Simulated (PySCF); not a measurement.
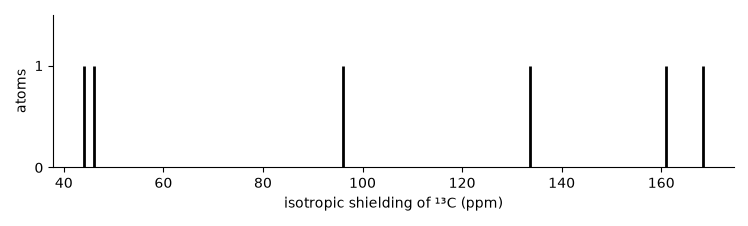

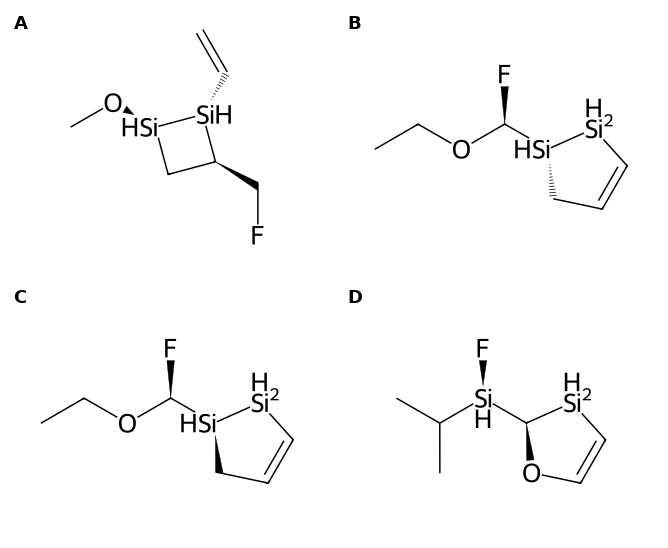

The sticks are computed shieldings of one of the molecules, for one fixed geometry (GFN2-xTB) with near-equal lines merged to their mean. Low shielding means a high chemical shift. Method: GIAO PBE0/pcSseg-1 NMR shielding, non-relativistic, gas phase (PySCF 2.14.0).

### Which molecule gives this pattern?

A, `C=C[Si@@H]1[C@@H](CF)C[Si@H]1OC`. Its 6 C atoms give lines at 44.1, 46.0, 96.1, 133.6, 161.0, 168.3 ppm.

The geometry is semi-empirical. Around Si such bond lengths and angles can be off by a tenth of an ångström or more and by several degrees, and values that hang on the shape move with them.

Timing: 4 timed runs behind this (PBE0/pcSseg-1 NMR shielding; inputs of 23 atoms) needed 2 to 2.5 min of wall time each, on one thread of Arm Neoverse N1. The hosts were shared with other jobs, which can slow a run.
